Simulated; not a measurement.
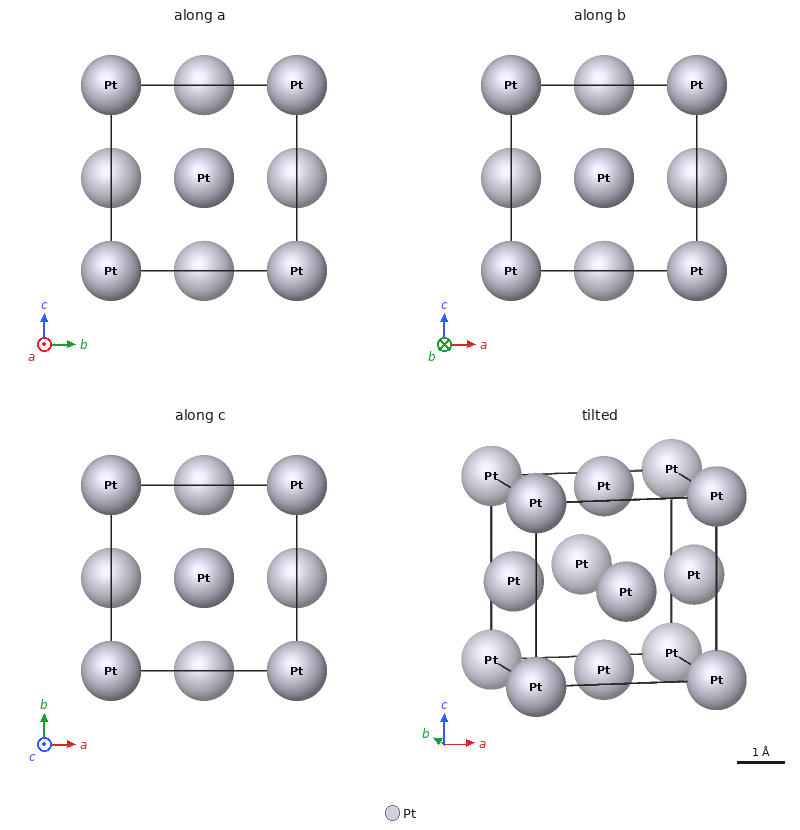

The crystal in a spheres-only representation, seen along the a axis, along the b axis, along the c axis and slightly off an axis. Lines trace the edges of the conventional unit cell.

Lattice parameters: a = 3.9701 Å, b = 3.9701 Å, c = 3.9701 Å, α = 90.000°, β = 90.000°, γ = 90.000°.

**Transcribe the picture into a CIF with its space group and independent sites.**

```cif
data_structure
_symmetry_space_group_name_H-M 'F m -3 m'
_symmetry_Int_Tables_number 225
_cell_length_a 3.9701
_cell_length_b 3.9701
_cell_length_c 3.9701
_cell_angle_alpha 90.000
_cell_angle_beta 90.000
_cell_angle_gamma 90.000
_cell_volume 62.58
loop_
_atom_site_label
_atom_site_type_symbol
_atom_site_symmetry_multiplicity
_atom_site_Wyckoff_symbol
_atom_site_fract_x
_atom_site_fract_y
_atom_site_fract_z
_atom_site_occupancy
Pt1 Pt 4 a 0.0000 0.0000 0.0000 1
```

Its origin is the standard structure of this element. Earlier steps of the study may have refined or changed the cell and positions. The program was used for an electronic-structure calculation on it.

Cost: a run of the PBE single point with spin-orbit coupling behind this took 18 s of wall time on 2 threads of Arm Neoverse V1, with a peak memory of 0.68 GiB. Command: `dft run input.yaml --threads 2 --pin off --max-ram 5632MiB --backend cpu --events-out ev --progress --plain --runs-dir out`. The host was shared, and the program was a development build.
